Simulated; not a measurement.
# C$_{2}$H$_{6}$AlLiO (SMILES [Li][O][Al]([CH3])[CH3]): what the fields show

```xyz
11

C    -2.1193    0.0654    1.9408
C     0.8274    0.1046    0.3327
Al   -1.1437    0.0229    0.2232
Li   -2.7193   -0.1733   -2.6688
O    -1.9495   -0.0770   -1.2557
H    -1.8704    0.9745    2.5185
H    -3.2147    0.0365    1.8186
H    -1.8322   -0.7888    2.5814
H     1.1587    1.0386    0.8229
H     1.2274   -0.7203    0.9505
H     1.3194    0.0533   -0.6527
```

Geometry: B3LYP-D3(BJ)/def2-SVP.

These are results of an electronic-structure code, isolated molecule in a Gaussian basis; Kohn-Sham density functional theory, functional PBE0, not measurements.

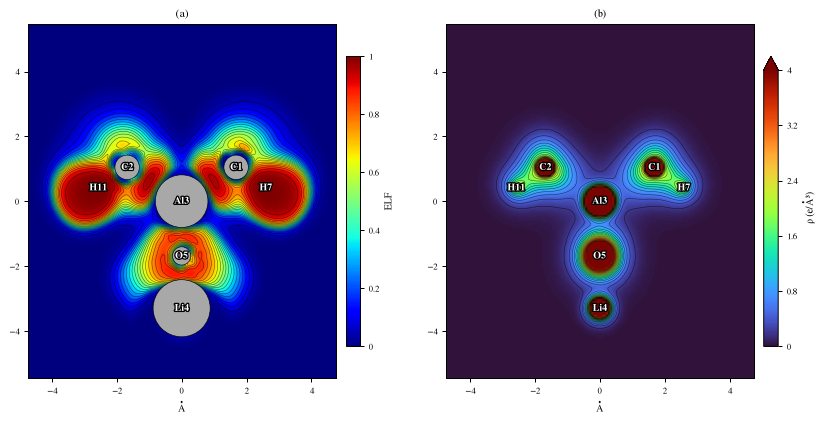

Figure 1. (a) ELF; (b) electron density on the plane of atoms C1, Al3 and C2. Grey discs cover the atomic cores in the ELF map.

Describe what can be read from this map.

Answer.
- The plane passes through C, Al, Li, O and H nuclei.
- Li–O (1.61 Å): ρ at the midpoint is about 0.84 e/Å³; the ELF peaks at about 0.85 in the valence shell of O, 0.6 Å from its nucleus, and falls to about 0.40 next to Li (an ionic contact with no shared pair).
- Al–O (1.69 Å): the density is about 0.95 e/Å³ at the midpoint; the ELF peaks at about 0.85 in the valence shell of O, 0.6 Å from its nucleus, and is about 0.50 at the midpoint.
- C–Al (1.98 Å): the density is about 0.69 e/Å³ at the midpoint; the ELF peaks at about 0.95 in the valence shell of C, 0.7 Å from its nucleus, and is about 0.85 at the midpoint.
- C–H (1.10 Å): the density is about 1.9 e/Å³ at the midpoint; the ELF climbs to about 1 towards the hydrogen, as it does in any bond to H: a covalent bond by its length.

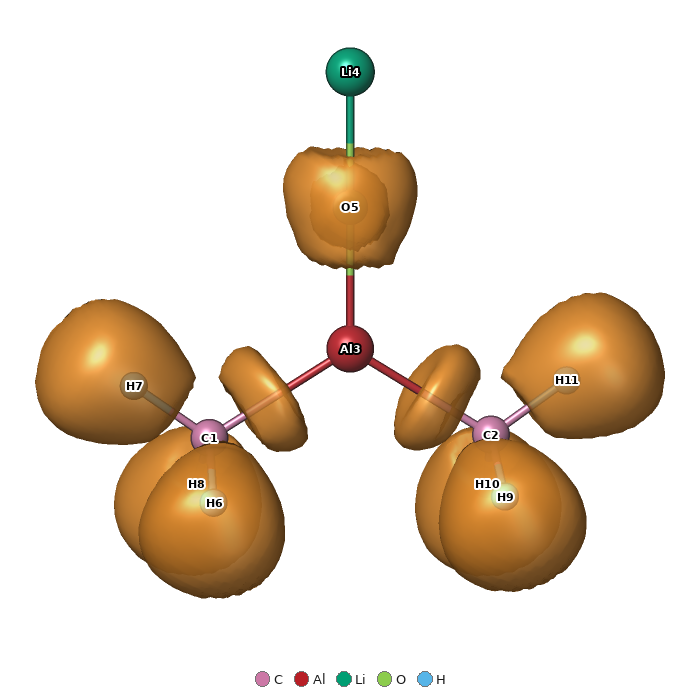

Figure 2. Isosurface of the ELF at 0.8 (orange), seen across its widest extent. Core shells and regions of very low density are left out.

What do the ELF domains correspond to?

Answer. At this value the surface marks out two regions between bonded Al–C atoms (shared pairs), six regions around hydrogen nuclei and one region wrapped around O (its valence shell).

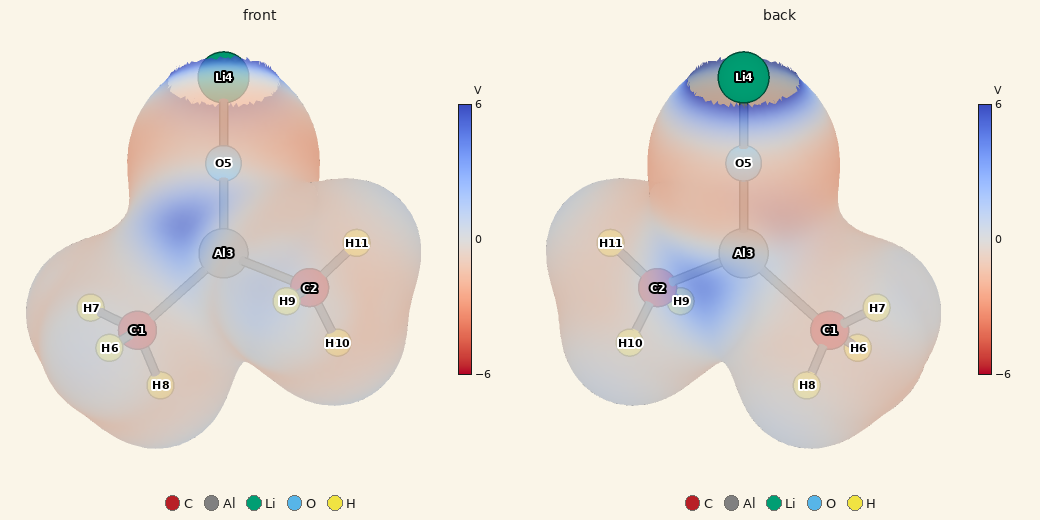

Figure 3. The electrostatic potential painted on the density surface at 0.004 e/bohr³, seen from the front and from behind; the colour scale runs from red (negative) to blue (positive).

Which sites attract a positive test charge, and which a negative one?

Answer. A positive charge is drawn to the negative regions and a negative charge to the positive ones. The most negative region (about −2.0 V, or −46 kcal/mol for a unit charge) lies over O5, the most positive (about +5.5 V, or +127 kcal/mol for a unit charge) over Li4. O5 is a likely acceptor of a hydrogen bond.

Run time: the run behind this (11 atoms in its input) took 8.4 s (wall time) on 2 threads of Arm Neoverse V1. Launch command: `dft run input.yaml --threads 2 --pin off --max-ram 4350MiB --events-out events.jsonl --progress --plain --runs-dir runs`. The host was shared, and the program was a development build.
